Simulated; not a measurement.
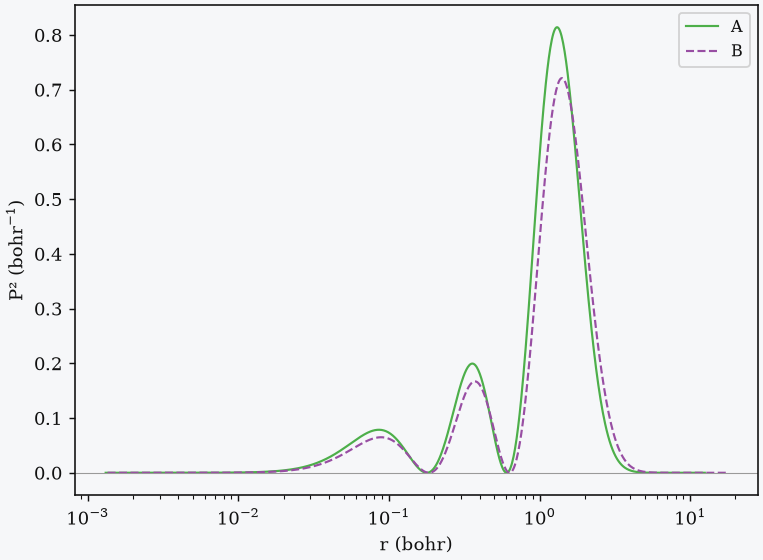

Two nuclei with the same 37 electrons, [Kr] 5s1, were computed: Rb; Sr⁺. Level of theory: Dirac Kohn-Sham, PBEsol, spin-unpolarised, spherical densities, finite nucleus. Computed with the in-house radial solver.

The plot shows P² of the 4p1/2 orbital in both runs (large components where relativistic).

### Assign A and B.

A is Sr⁺ (⟨r⟩ = 1.54 bohr, eigenvalue −29.9 eV); B is Rb (⟨r⟩ = 1.70 bohr, eigenvalue −16.6 eV). The larger nuclear charge pulls the orbital in.

Cost: of two timed runs behind this, the shorter needed 0.08 s of wall time and the longer 0.09 s, on one thread (processor not recorded).
